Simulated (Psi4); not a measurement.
# U-r2SCAN/def2-SVP (core potential) run of SnH2ClO2 (SMILES [OH][Sn]([OH])[Cl])

What is the vertical doublet–quartet gap of SnH2ClO2 at U-r2SCAN/def2-SVP (core potential)? 

Program for the calculation: Psi4 1.11.

2 further runs of the same task are left out: 2 that didn't finish.

## 1. The system as given

SnH2ClO2 has 6 atoms, charge 0, and is taken as a doublet. SMILES: `[OH][Sn]([OH])[Cl]`. The coordinates come from a PBE0-D4/def2-TZVP relaxation. This is one conformer, not always the lowest.

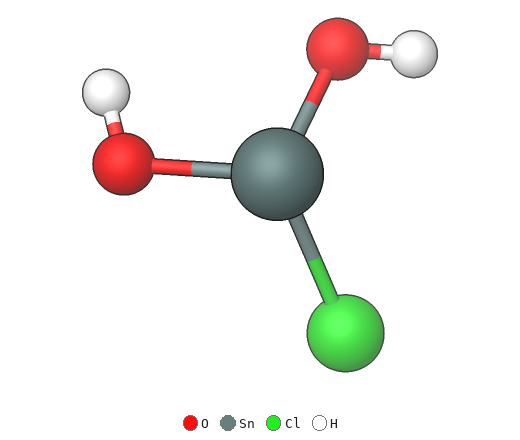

The structure, seen from a chosen angle (oxygen red, tin teal, chlorine green, hydrogen white).

## 2. The energy at U-r2SCAN/def2-SVP (core potential)

Input file clh2o2sn.py:

```python
import psi4

psi4.set_memory(1600000000)
psi4.set_num_threads(1)
psi4.core.set_output_file('psi4.out', False)

m = psi4.geometry("""
0 2
O
Sn 1 1.968863
O 2 1.960484 1 101.94816
Cl 2 2.349444 3 108.00071 1 -114.81957
H 1 0.96187 2 114.27193 3 -158.51774
H 3 0.96398 2 110.7395 1 -18.94985
symmetry c1
""")

psi4.set_options({
    'basis': 'def2-SVP',
    'reference': 'uks',
    'puream': True,
    'e_convergence': 1e-09,
    'd_convergence': 1e-08,
    'scf_type': 'pk',
    'dft_radial_points': 99,
    'dft_spherical_points': 590,
    'maxiter': 100,
})

result, w = psi4.energy("r2scan", molecule=m, return_wfn=True)
psi4.oeprop(w, "MAYER_INDICES", "DIPOLE", "WIBERG_LOWDIN_INDICES", title="R2SCAN")
print(f'r2scan energy: {result:.10f} Eh')
for k, v in sorted(psi4.core.scalar_variables().items()):
    print(f'{k:45s} {v:18.10f}')
```

Started as:

```
$ python clh2o2sn.py
```

psi4.out:

```text
[...]
    !!!  WARNING: ECP capability is in beta. Please check occupations closely.  !!!
[...]
  Running in c1 symmetry.
[...]
  Nuclear repulsion =  256.603164730761591
[...]
  Multiplicity = 2
[...]
  Nalpha       = 29
  Nbeta        = 28
[...]
    Number of basis functions: 82
[...]
   @UKS iter   1:  -825.45131233742188   -1.19528e+00   1.28789e-02 ADIIS/DIIS
[...]
   @UKS iter  15:  -825.91025988041520   -4.54747e-13   4.31003e-09 DIIS
[...]
   @S^2 Observed:                7.541811367E-01
[...]
    Orbital Energies [Eh]
    ---------------------
    Alpha Occupied:
       1A   -101.157455     2A    -18.974072     3A    -18.971096
       4A     -9.356797     5A     -7.106668     6A     -7.098881
       7A     -7.098626     8A     -5.078836     9A     -3.419994
      10A     -3.417993    11A     -3.417113    12A     -1.029494
      13A     -1.020372    14A     -1.008456    15A     -1.005574
      16A     -1.005056    17A     -0.932992    18A     -0.909822
      19A     -0.761760    20A     -0.506432    21A     -0.451572
      22A     -0.397042    23A     -0.336067    24A     -0.324162
      25A     -0.316155    26A     -0.293213    27A     -0.286637
      28A     -0.280253    29A     -0.225772
    Alpha Virtual:
[...]
  @UKS Final Energy:  -825.91025988041520
   => Energetics <=
    Nuclear Repulsion Energy =            256.6031647307615913
    One-Electron Energy =               -1732.1723366341732344
    Two-Electron Energy =                 713.9715716947684996
    DFT Exchange-Correlation Energy =     -64.3126596717720673
    Empirical Dispersion Energy =           0.0000000000000000
    VV10 Nonlocal Energy =                  0.0000000000000000
    Total Energy =                       -825.9102598804151967
[...]
 Multipole Moments:
 ------------------------------------------------------------------------------------
     Multipole            Electronic (a.u.)      Nuclear  (a.u.)        Total (a.u.)
 ------------------------------------------------------------------------------------
 L = 1.  Multiply by 2.5417464519 to convert [e a0] to [Debye]
 Dipole X            :        -25.4888869           24.7450398           -0.7438472
 Dipole Y            :          2.9681244           -2.6016024            0.3665220
 Dipole Z            :          3.0568176           -3.6029828           -0.5461652
 Magnitude           :                                                    0.9929468
[...]
```

On the terminal:

```text
r2scan energy: -825.9102598804 Eh
CURRENT ENERGY                                   -825.9102598804
CURRENT REFERENCE ENERGY                         -825.9102598804
DD SOLVATION ENERGY                                 0.0000000000
DFT FUNCTIONAL TOTAL ENERGY                      -825.9102598804
DFT TOTAL ENERGY                                 -825.9102598804
DFT VV10 ENERGY                                     0.0000000000
DFT XC ENERGY                                     -64.3126596718
GRID ELECTRONS ALPHA                               28.9999998383
GRID ELECTRONS BETA                                27.9999997479
GRID ELECTRONS TOTAL                               56.9999995862
NUCLEAR REPULSION ENERGY                          256.6031647308
ONE-ELECTRON ENERGY                             -1732.1723366342
PCM POLARIZATION ENERGY                             0.0000000000
PE ENERGY                                           0.0000000000
SCF ITERATION ENERGY                             -825.9102598804
SCF ITERATIONS                                     15.0000000000
SCF TOTAL ENERGY                                 -825.9102598804
TWO-ELECTRON ENERGY                               713.9715716948
XC GRID RADIAL POINTS                              99.0000000000
XC GRID SPHERICAL POINTS                          590.0000000000
XC GRID TOTAL POINTS                           332772.0000000000
```

It took 29 s on 1 thread of Intel Xeon 6975P-C (Granite Rapids), shared host; peak memory 1 GiB.

## 3. The quartet: energy and forces at U-r2SCAN/def2-SVP (core potential)

Input file clh2o2sn.inp:

```
memory 1600 MB

molecule system {
  0 4
  O     -0.84546347     2.64656144    -0.29914365
  Sn     0.70260017    -0.60131085    -1.24665232
  O      2.37444088    -1.60229878     1.90427702
  Cl    -2.50993424    -3.54720491    -2.09117093
  H     -2.23497909     3.14903961    -1.35776822
  H      2.59289322    -0.16591795     3.00315276
  units bohr
  symmetry c1
}

set basis def2-SVP
set reference uks
set puream true
set e_convergence 1e-09
set d_convergence 1e-08
set scf_type pk
set dft_radial_points 99
set dft_spherical_points 590
set maxiter 100

e, wfn = gradient("r2scan", return_wfn=True)
oeprop(wfn, "MAYER_INDICES", "QUADRUPOLE", "DIPOLE", title="R2SCAN")
```

Started as:

```
$ psi4 clh2o2sn.inp clh2o2sn.out -n 1
```

clh2o2sn.out, shortened:

```text
[...]
  Running in c1 symmetry.
[...]
  Nuclear repulsion =  256.603148435302217
[...]
  Multiplicity = 4
[...]
  Nalpha       = 30
  Nbeta        = 27
[...]
    Number of basis functions: 82
[...]
   @UKS iter   1:  -825.00877339272347   -7.43681e-01   1.40316e-02 ADIIS/DIIS
[...]
   @UKS iter  26:  -825.66715911819847   -5.22959e-12   6.30863e-09 DIIS
[...]
   @S^2 Observed:                3.757130041E+00
[...]
  @UKS Final Energy:  -825.66715911819847
   => Energetics <=
    Nuclear Repulsion Energy =            256.6031484353022165
    One-Electron Energy =               -1731.2098934189509691
    Two-Electron Energy =                 713.1726845576031337
    DFT Exchange-Correlation Energy =     -64.2330986921528932
    Empirical Dispersion Energy =           0.0000000000000000
    VV10 Nonlocal Energy =                  0.0000000000000000
    Total Energy =                       -825.6671591181984695
[...]
  -Total Gradient:
     Atom            X                  Y                   Z
    ------   -----------------  -----------------  -----------------
       1       -0.010320801009    -0.078680052085    -0.053226817476
       2       -0.021978638932     0.036078851620     0.053831304343
       3       -0.014959444297     0.013172340490    -0.027663916782
       4        0.021329135324     0.041721676390     0.010557508633
       5        0.026668041552    -0.006414097006     0.023400194532
       6       -0.000511725332    -0.005676026593    -0.006993607460
[...]
 Multipole Moments:
 ------------------------------------------------------------------------------------
     Multipole            Electronic (a.u.)      Nuclear  (a.u.)        Total (a.u.)
 ------------------------------------------------------------------------------------
 L = 1.  Multiply by 2.5417464519 to convert [e a0] to [Debye]
 Dipole X            :         21.3356606          -21.0470458            0.2886148
 Dipole Y            :          9.8760802           -8.9500208            0.9260594
 Dipole Z            :        -10.3738149           10.4396358            0.0658210
 Magnitude           :                                                    0.9722226
 L = 2.  Multiply by 1.3450342976 to convert [e a0^2] to [Debye ang]
 Quadrupole XX       :       -221.7596025          184.5174194          -37.2421832
 Quadrupole XY       :        -73.0346296           73.6057606            0.5711310
[...]
```

It took 50 s on 1 thread of Intel Xeon 6975P-C (Granite Rapids), shared host; peak memory 1 GiB.

## 4. Results

Level: U-r2SCAN/def2-SVP (core potential).

```
                                        quantity          value
                           doublet: total energy  -825.91026 Eh
                          doublet: dipole moment         2.52 D
     doublet: HOMO energy (highest over α and β)       -6.14 eV
      doublet: LUMO energy (lowest over α and β)       -4.74 eV
                                   doublet: ⟨S²⟩          0.754
                           quartet: total energy  -825.66716 Eh
                          quartet: dipole moment         2.47 D
     quartet: HOMO energy (highest over α and β)       -1.48 eV
                                   quartet: ⟨S²⟩          3.757
               quartet: largest force on an atom     4.913 eV/Å
vertical energy of the quartet above the doublet       6.615 eV
```

**Reading.** At this shape the quartet lies 6.62 eV (153 kcal/mol) above the doublet.
